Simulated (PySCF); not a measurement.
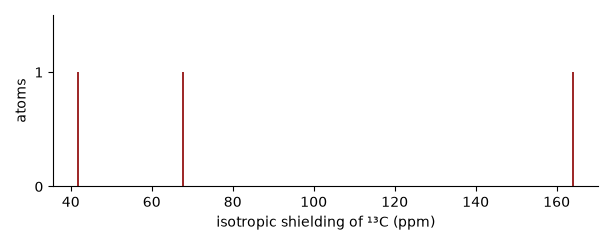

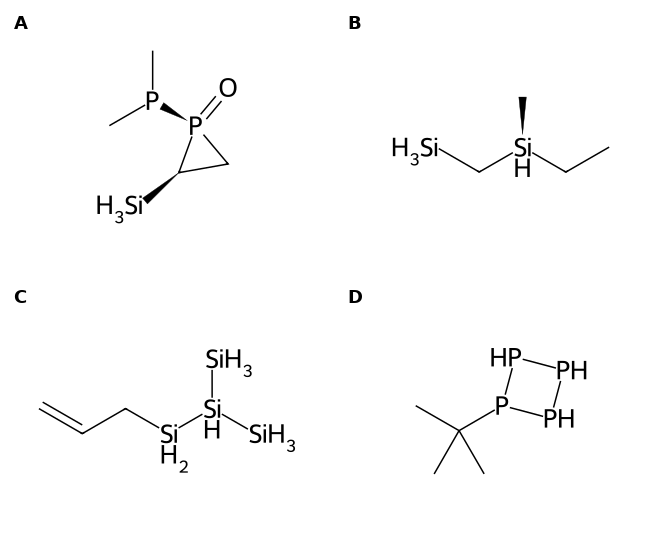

The sticks are computed shieldings of one of the molecules, for one fixed geometry (GFN2-xTB) with near-equal lines merged to their mean. Low shielding means a high chemical shift. Method: GIAO PBE0/pcSseg-1 NMR shielding, non-relativistic, gas phase (PySCF 2.14.0).

### Match the spectrum to a structure.

C, `C=CC[SiH2][SiH]([SiH3])[SiH3]`. Its 3 C atoms give lines at 41.8, 67.7, 164.1 ppm.

The geometry is semi-empirical. Around P, Si such bond lengths and angles can be off by a tenth of an ångström or more and by several degrees, and values that hang on the shape move with them.

Timing: 4 timed runs behind this (PBE0/pcSseg-1 NMR shielding; inputs of 20 to 21 atoms) took 21 to 56 s of wall time each, on one thread of Arm Neoverse V2. The hosts were shared with other jobs, which can slow a run.
